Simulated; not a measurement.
## Si9: one change and its effect

System: Si9, charge +1, multiplicity 4.
Method of the first run: UHF/def2-TZVP.

The geometry comes from this level: PBE-D4/def2-SVP. Text and figures count atoms from 1; the logs count them from 0 in places.

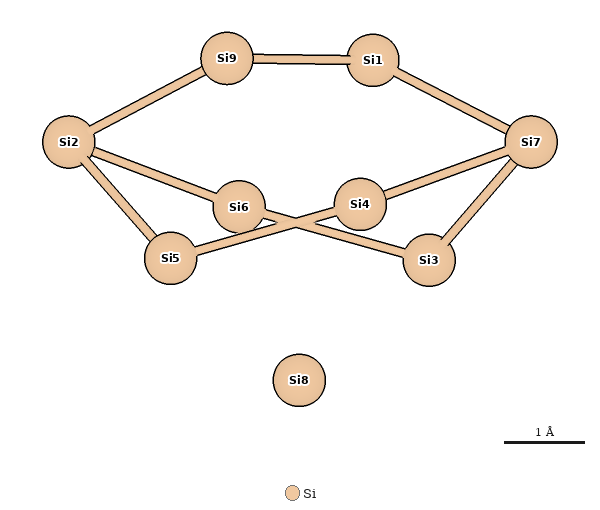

Fig. 1: The structure as given in the input (ball-and-stick view, seen on its broad side; atoms are numbered from 1 in the order of the input). Bond lengths as drawn: Si–Si 2.43 to 2.50 Å.

Input file, the first run:
```yaml
crystal:
  periodic: [false, false, false]
  atoms:
    - {symbol: Si, position_ang: [0.830615, 0.945513, 1.612066]}
    - {symbol: Si, position_ang: [-1.412793, -2.335063, 1.207775]}
    - {symbol: Si, position_ang: [-0.384177, 2.121403, -0.413260]}
    - {symbol: Si, position_ang: [1.034885, 0.059189, -0.871773]}
    - {symbol: Si, position_ang: [-0.531450, -1.861012, -1.036806]}
    - {symbol: Si, position_ang: [-1.239230, -0.003580, 0.550327]}
    - {symbol: Si, position_ang: [2.062550, 2.152267, -0.197154]}
    - {symbol: Si, position_ang: [-1.273872, 0.356560, -1.991760]}
    - {symbol: Si, position_ang: [0.913470, -1.435269, 1.140583]}
basis:
  gaussian: {orbitals: def2-TZVP, initial_orbitals: start.molden}
total_charge: 1
magnetization: {spin_polarized: true, initial_magnetization: 3}
hamiltonian: {xc: hf}
scf: {omitted_lower_state_checks: [starts]}
output: {orbitals: {seedname: orbitals}}
```

Launched with:
```bash
dft run in.yaml --threads 4 --pin off --events-out ev --progress --plain --max-ram 6963MiB
```

Hardware: 4 threads of Arm Neoverse V2, 23 GiB of memory available, shared host.

Output (the first run):
```
Functional definition: HF
  exchange = exact_x
  correlation = 0
these checks for a lower state are left out or cut short: starts
2772 factors; their error is unknown
mean field evaluation 1: about -70747.0746 eV, gradient 3.6e1 eV
mean field evaluation 2: about -70748.6184 eV, gradient 2.1e0 eV
mean field evaluation 4: about -70748.7998 eV, gradient 2.6e-2 eV
mean field evaluation 8: about -70750.1254 eV, gradient 2.6e-5 eV
mean field -70750.12535820 eV, -2600.0191507566 hartree, gradient 2.6e-5 eV, S^2 4.038322; 0 other end points of the search recorded, 0 dependent functions left out
reference -70750.12535820 eV, -2600.0191507566 hartree; 64, 61 occupied and 269, 272 virtual orbitals, 2772 factors
Total energy: -70750.12535820 eV, -2600.0191507566 hartree
Checks for a lower state left out: starts
```

The second run used a changed input.

The two runs side by side:

| quantity | the first run | the second run |
| --- | --- | --- |
| outcome | converged | converged |
| total energy (hartree) | −2600.019151 | −2570.024046 |
| HOMO (eV) | −10.94 | −7.00 |
| LUMO (eV) | −5.10 | −1.06 |
| ⟨S²⟩ | 4.038 | 3.982 |
| basis functions | 333 | 81 |
| wall time (shared host) | 2.5 min | 1.4 s |

What was changed in the input?

The change (lines with − go, lines with + come):
```diff
-  gaussian: {orbitals: def2-TZVP, initial_orbitals: start.molden}
+  gaussian: {orbitals: STO-3G}
```

The total energy of the second run is 18822.2 kcal/mol higher, which measures the change of settings and not a stability. The HOMO goes from −10.94 to −7.00 eV. The LUMO goes from −5.10 to −1.06 eV. The basis functions go from 333 to 81.

Output (the second run):
```
Functional definition: HF
  exchange = exact_x
  correlation = 0
these checks for a lower state are left out or cut short: starts
907 factors; integrals over basis functions are off by at most 4.0e-5 eV
mean field evaluation 1: about -69932.4969 eV, gradient 6.8e0 eV
mean field evaluation 2: about -69932.6467 eV, gradient 6.9e0 eV
mean field evaluation 4: about -69933.6702 eV, gradient 2.1e0 eV
mean field evaluation 8: about -69933.9068 eV, gradient 3.1e-1 eV
mean field -69933.91696476 eV, -2570.0240455435 hartree, gradient 2.8e-5 eV, S^2 3.981590; 0 other end points of the search recorded, 0 dependent functions left out
reference -69933.91696476 eV, -2570.0240455435 hartree; 64, 61 occupied and 17, 20 virtual orbitals, 907 factors
Total energy: -69933.91696476 eV, -2570.0240455435 hartree
Checks for a lower state left out: starts
```
